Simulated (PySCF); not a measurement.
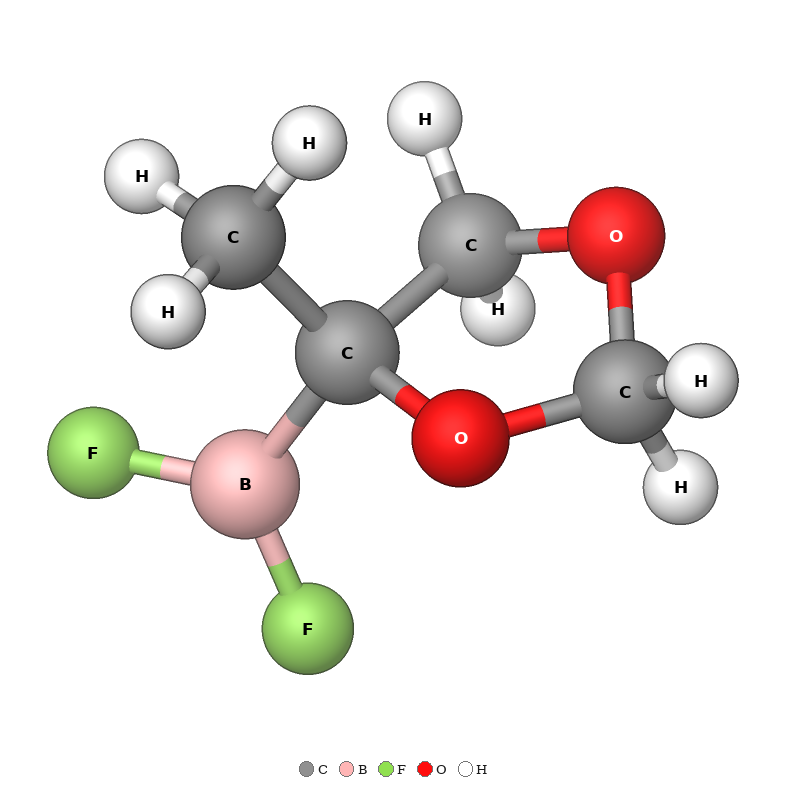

Computed geometry: GFN2-xTB optimisation. No frequency run is at hand to confirm it as a minimum. Method: B3LYP/def2-SVPD, gas phase (PySCF 2.14.0). Excitations: vertical, linear response.

### Give the mean static polarisability at this level.

66.9 bohr³.

### What is the dipole moment?

1.07 D.

### Give the HOMO–LUMO gap at this level.

6.92 eV.

### Give the HOMO energy (Kohn–Sham orbital) at this level.

−7.50 eV.

The geometry is semi-empirical. Around B such bond lengths and angles can be off by a tenth of an ångström or more and by several degrees, and values that hang on the shape move with them.

The TDDFT B3LYP/def2-SVPD run behind this (16 atoms in its input) needed 1.8 min on one thread of Arm Neoverse N1, with a peak memory of 1 GiB. The host was shared with other jobs, which can slow a run.
